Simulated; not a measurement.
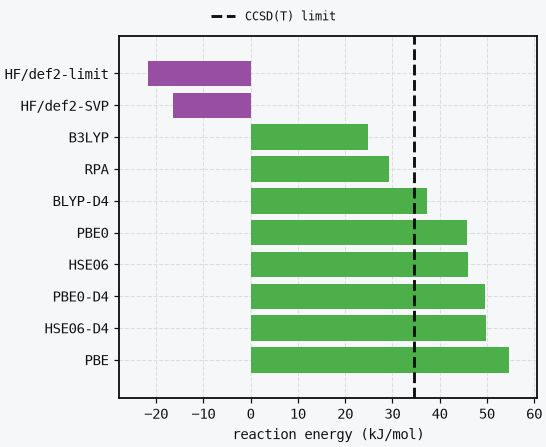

Electronic reaction energy of BSiPNH₇ (B[SiH](N)P) + PH₃ (P) → P₂H₄ (PP) + BSiNH₆ (B[SiH2]N) (SMILES in brackets) at several levels (functionals in def2-TZVPP unless a basis is named), isolated molecules at PBE0-D4 triple-zeta geometries, minima by their frequencies, no zero-point or thermal terms. The line is frozen-core CCSD(T) at the basis limit (MP2 extrapolated from triple and quadruple zeta, plus CCSD(T) less MP2 in a smaller set). RPA holds a correlation term that converges slowly with the basis, so part of the distance to the limit is basis error. No dispersion term is added to B3LYP, PBE0, HSE06 and PBE. The distance of HF/def2-SVP to the limit includes basis error.

What range do the values span, the line included?

From −21.7 kJ/mol (HF/def2-limit) to 54.6 kJ/mol (PBE).

Which level comes closest to the line (CCSD(T) limit), and which misses most?

Closest BLYP-D4 (37.3 kJ/mol), against 34.6 kJ/mol; farthest HF/def2-limit (−21.7 kJ/mol).
